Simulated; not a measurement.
# The band structure of 1T-PdS₂ monolayer

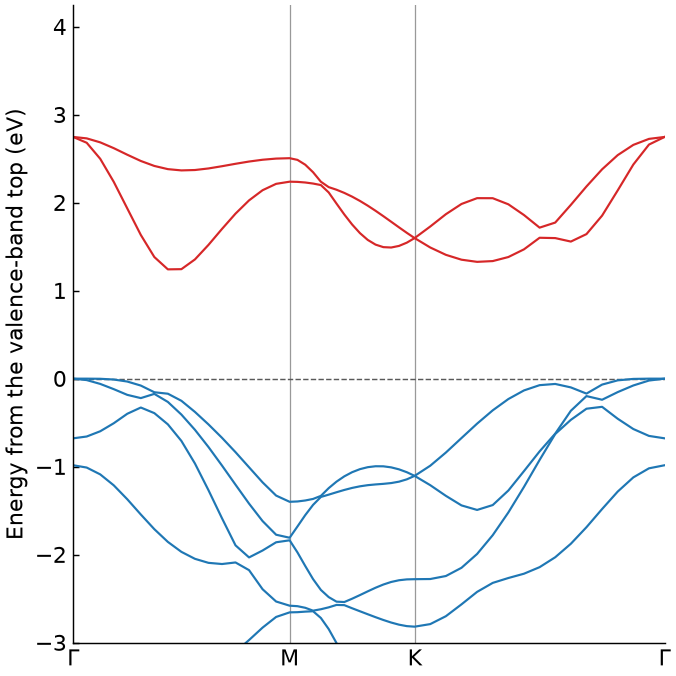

1T-PdS₂ monolayer, with a = 3.478 Å in the plane. These bands were computed with LDA (a plane-wave cutoff of 420 eV and 18 × 18 × 1 k-points). Zero is the top of the valence band.

Along this path the valence-band top lies at Γ and the conduction-band bottom between Γ and M (about 44 % of the way from Γ). That makes an indirect gap of 1.24 eV. Vertical transitions start at 1.41 eV, between Γ and M (about 44 % of the way from Γ). LDA as a rule gives too small a gap, so the measured one is probably larger. Spin–orbit coupling isn't included.

| point | highest filled (eV) | lowest empty (eV) | difference (eV) |
| --- | --- | --- | --- |
| Γ | 0.00 | 2.75 | 2.75 |
| M | −1.40 | 2.24 | 3.64 |
| K | −1.10 | 1.60 | 2.70 |

The run (SCF, bands and DOS, LDA, PdS2, 3 atoms, k-mesh 18×18×1, cutoff 420 eV) took 15 s on 2 threads of Intel Xeon 6975P-C (Granite Rapids), shared host.
